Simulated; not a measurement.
# Abstraction of H: CH6GeS + C2H5OSi → CH5GeS + C2H6OSi

Species: CH6GeS `C[S][GeH3]`, singlet; C2H5OSi `C=C[SiH]O`, doublet; CH5GeS `C[S][GeH2]`, doublet; C2H6OSi `C=C[SiH2]O`, singlet. A radical takes H: the energy is the difference in strength between the Ge–H bond broken and the Si–H bond made.

Shapes, held fixed at every level: PBE0-D4/def2-TZVP. Flexible molecules stand in one conformer, not always the lowest. Programs: an electronic-structure code. The zero-point and thermal change to 298 K, harmonic and unscaled (PBE0-D4/def2-TZVP), is +1.0 kJ/mol.

```tsv
level	kind	ΔH(298 K) (kJ/mol)	less CCSD(T)/def2-TZVPP	core time (sum over the molecules)
SPW92/def2-TZVPP	LDA	-35.4	+5.4	15 s
B3LYP-D4/def2-TZVPP	global hybrid	-43.6	-2.8	50 s
r2SCAN0-D4/def2-TZVPP	global hybrid	-37.4	+3.4	70 s
wB97M-V/def2-TZVPP	range-separated hybrid	-50.1	-9.3	2.3 min
MP2/def2-TZVPP	perturbation theory	-55.0	-14.2	–
CCSD/def2-TZVPP	coupled cluster or CI	-40.9	-0.1	–
CCSD(T)/def2-TZVPP	coupled cluster or CI	-40.8	0.0	26 min
```

The highest level, CCSD(T)/def2-TZVPP, gives ΔH(298 K) = -40.8 kJ/mol; the levels span -55.0 to -35.4. The column of differences is taken from that level and isn't an error. No measured value is set beside it here. Spin contamination: C2H5OSi (⟨S²⟩ up to 0.87). Open shells run unrestricted unless RO is named. Relativity is left out for Ge unless named. Correlated rows may include outer-core shells of Ge, which these sets cover unevenly. Core time is wall time times threads, on shared x86 and Arm servers, and rough.

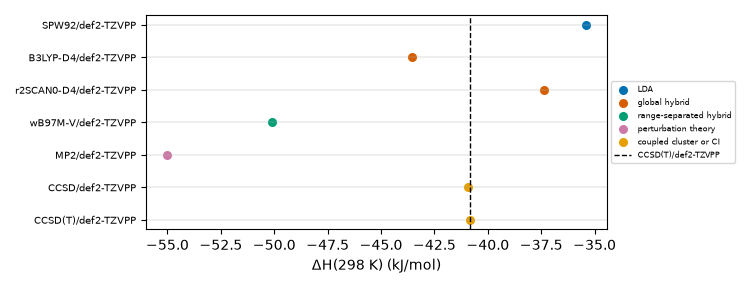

The values of the table, level by level.

Time and hardware: 24 timed runs behind this (inputs of 8 to 10 atoms) needed 0.85 s to 4 min of wall time each (median 9 s), on 2 to 4 threads of Arm Neoverse V2 (where recorded). Among them: B3LYP-D4/def2-TZVPP single point (4 runs), 3 to 8.5 s each; CCSD(T)/def2-TZVPP single point (4 runs), 30 s to 2.8 min each. This isn't a like-for-like benchmark. Some hosts were shared with other jobs. The program was a development build.
